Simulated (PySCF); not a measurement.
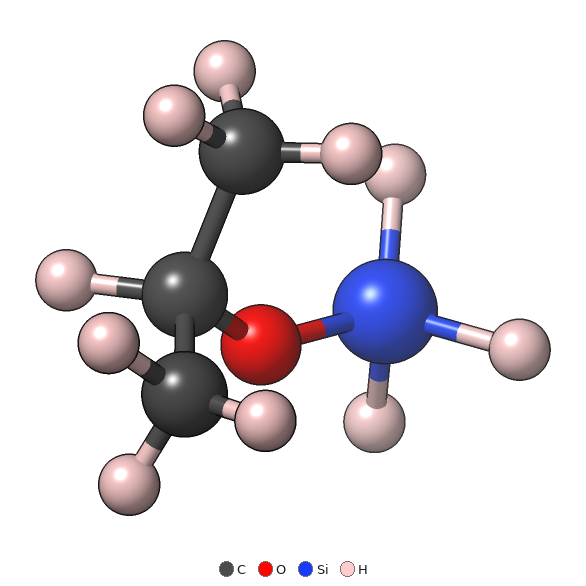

Geometry: a frame of a GFN2-xTB molecular-dynamics simulation, not a minimum. Level of theory: PBE0/pcSseg-1, gas phase (PySCF 2.14.0).

Predict the main results.

The species is C3H10OSi (`CC(C)O[SiH3]`).
- dipole moment: 1.35 D
- HOMO energy (Kohn–Sham orbital): −7.66 eV
- LUMO energy (Kohn–Sham orbital): 0.58 eV
- HOMO–LUMO gap: 8.24 eV

The PBE0/pcSseg-1 NMR shielding run behind this (15 atoms in its input) took 31 s on one thread (processor not recorded).
